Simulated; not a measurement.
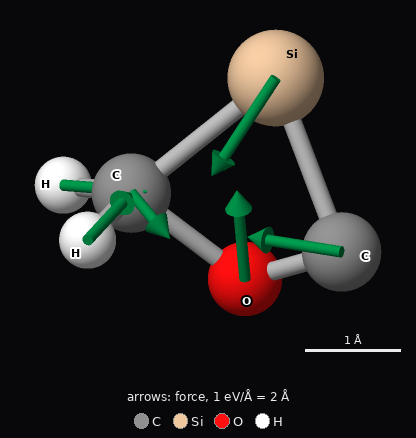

Starting geometry of C2H2OSi with the computed forces as green arrows. A ball-and-stick model, seen at a tilt.



All numbers below come from RKS PBE0-D4/def2-TZVP.

Input
```yaml
crystal:
  periodic: [false, false, false]
  atoms:
    - {symbol: C, position_ang: [-0.258523, 0.509887, -1.112697]}
    - {symbol: Si, position_ang: [1.354536, -0.552028, -0.726790]}
    - {symbol: C, position_ang: [0.533711, -0.109533, 0.997140]}
    - {symbol: O, position_ang: [-0.570177, -0.028031, 0.296264]}
    - {symbol: H, position_ang: [-1.045547, 0.232951, -1.844705]}
    - {symbol: H, position_ang: [-0.205872, 1.602378, -0.973515]}
basis:
  gaussian: {orbitals: def2-TZVP}
hamiltonian: {xc: pbe0, dispersion: d4}
relax: {f_tol: 0.005, max_steps: 200}
```

Run as
```bash
dft run in.yaml --threads 2 --pin off --events-out ev --progress --plain --max-ram 4352MiB
```

> What follows when this structure is relaxed?

It isn't relaxed: the largest force vector, on Si2, is 0.64 eV/Å. The final displacements follow the starting forces only in part (cosine between the two patterns 0.81). The energy falls by 0.90 kcal/mol in 6 geometry steps. Largest force component: 0.57 eV/Å at the start, 0.0018 eV/Å at the end. The atom that moves furthest after the best rigid fit is H5 (0.039 Å). Largest moves by element: H 0.039 Å, Si 0.036 Å, O 0.031 Å, C 0.021 Å. Some distances before and after: C1–O4 1.540 → 1.497 Å, C1–Si2 1.969 → 1.931 Å, Si2–C3 1.960 → 1.937 Å, C1–H5 1.110 → 1.091 Å.

The PBE0-D4/def2-TZVP run behind this (6 atoms in its input) took 20 s of wall time on 2 threads of Arm Neoverse V1. The host was shared, so the time is rough. The program was a development build.
